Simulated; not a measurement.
**AlH3O2···NH3···H2O: density, localisation and related maps**

The calculation's input:

```
crystal:
  periodic: [false, false, false]
  atoms:
    - { symbol: Al, position_ang: [-1.0218, -0.5311, 0.0949] }
    - { symbol: H, position_ang: [-0.8884, 1.4659, 0.074] }
    - { symbol: O, position_ang: [-1.3803, -0.8979, -1.4645] }
    - { symbol: O, position_ang: [-1.7257, -0.9703, 1.5083] }
    - { symbol: H, position_ang: [1.4377, 0.5923, 0.0573] }
    - { symbol: "N", position_ang: [1.2021, -0.7094, 0.2683] }
    - { symbol: H, position_ang: [0.0533, 1.7285, -0.0411] }
    - { symbol: O, position_ang: [1.3213, 1.8449, -0.1706] }
    - { symbol: H, position_ang: [-1.6548, -1.1509, -2.3304] }
    - { symbol: H, position_ang: [-2.085, -1.1439, 2.3624] }
    - { symbol: H, position_ang: [1.5654, -0.9494, 1.179] }
    - { symbol: H, position_ang: [1.6932, -1.2494, -0.43] }
    - { symbol: H, position_ang: [1.4828, 1.9707, -1.1079] }
basis:
  gaussian: { orbitals: def2-SVP }
hamiltonian:
  xc: blyp
  dispersion: d4
relax:
  f_tol: 0.15
  max_steps: 25
  restrain:
    - { distance: [0, 5], at: 3.22, k: 30.0 }
    - { distance: [4, 7], at: 2.27, k: 30.0 }
    - { distance: [6, 1], at: 1.92, k: 30.0 }
    - { distance: [0, 1], at: 1.52, k: 30.0 }
    - { distance: [4, 5], at: 1.02, k: 30.0 }
    - { distance: [6, 7], at: 0.97, k: 30.0 }
output:
  orbitals: {}
```

Command:

```sh
dft run input.yaml --threads 2 --pin off --max-ram 3072MiB --backend cpu --events-out ev --progress --plain --runs-dir out
```

The fields are those of the run's last geometry, not of the input's.

Not at a stationary point (largest force 0.9 eV/Å).

The calculation used RKS BLYP-D4/def2-SVP.

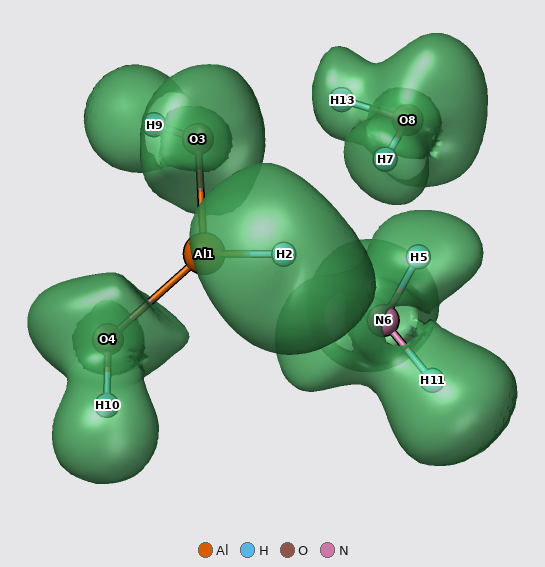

Figure 1. Isosurface of the ELF at 0.75 (green), seen at a tilt. Core shells and regions of very low density are left out.

### Identify the bonds, lone pairs and shells in this picture.

The surface consists of one region around a hydrogen nucleus, one joined region spread over several atoms (H, N), in which their bonds and any lone pairs are merged and three joined regions spread over several atoms (H, O), in which their bonds and any lone pairs are merged.


O3···H13 (1.98 Å): the ELF dips to about 0.10 between them; a closed-shell contact with the geometry of a hydrogen bond. Al–O (1.72 Å): the ELF peaks at about 0.90 in the valence shell of O, 0.6 Å from its nucleus, and is about 0.45 at the midpoint.

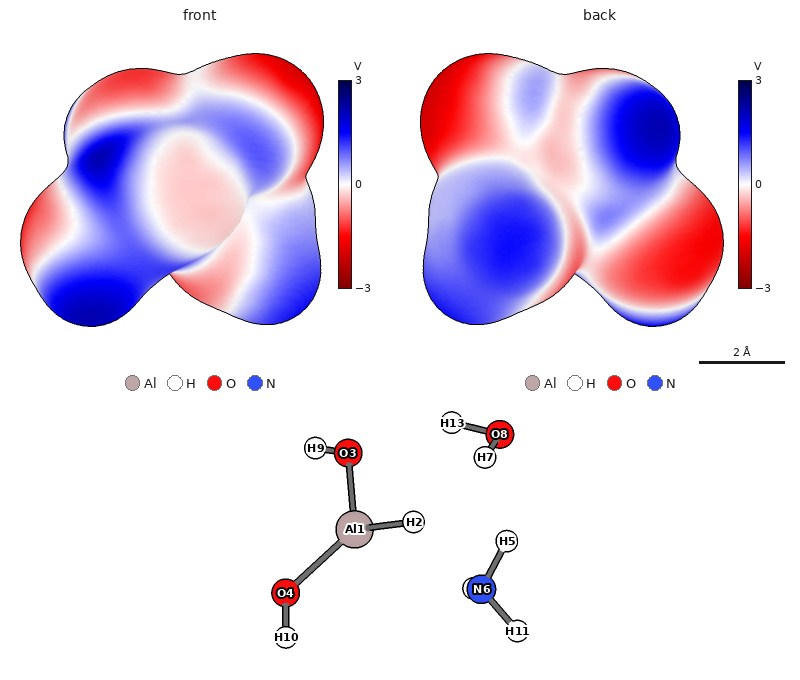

Figure 2. The molecular electrostatic potential painted on the density surface at 0.002 e/bohr³, seen from the front and from behind; the colour scale runs from red (negative) to blue (positive). The bare structure is drawn below in the same view.

### Which sites attract a positive test charge, and which a negative one?

A positive charge is drawn to the negative regions and a negative charge to the positive ones. The most negative region (about −1.9 V) lies over O8, the most positive (about +2.1 V) over Al1, H9 and H10. O8 is a likely acceptor of a hydrogen bond.

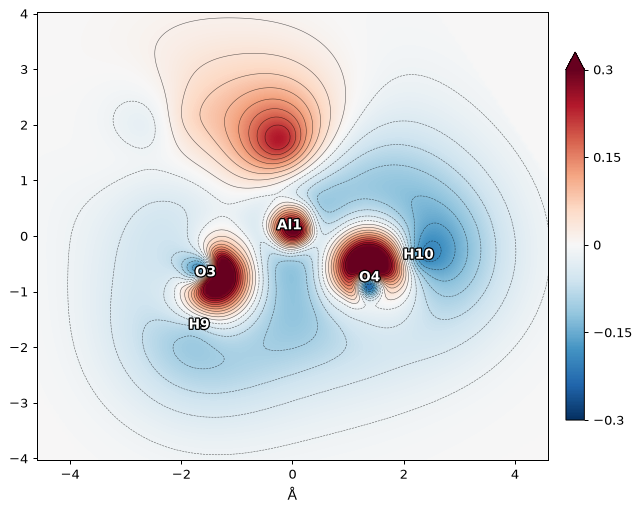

Figure 3. One frontier orbital on the plane of atoms O3, Al1 and O4 (values in Å⁻³ᐟ²; the overall sign is arbitrary).

### Which orbital is it: HOMO or LUMO?

The LUMO, at −0.40 eV. By Hirshfeld shares it lies mainly on Al1 (about 40 %), O4 (about 10 %), H10 (about 10 %), O3 (about 10 %), H2 (about 5 %) and H9 (about 5 %).

The BLYP-D4/def2-SVP relaxation behind this (13 atoms in its input) needed 37 s (wall time) on 2 threads of Intel Xeon Platinum 8488C (Sapphire Rapids), with a peak memory of 0.16 GiB. The host was shared, so the time is rough. The program was a development build.
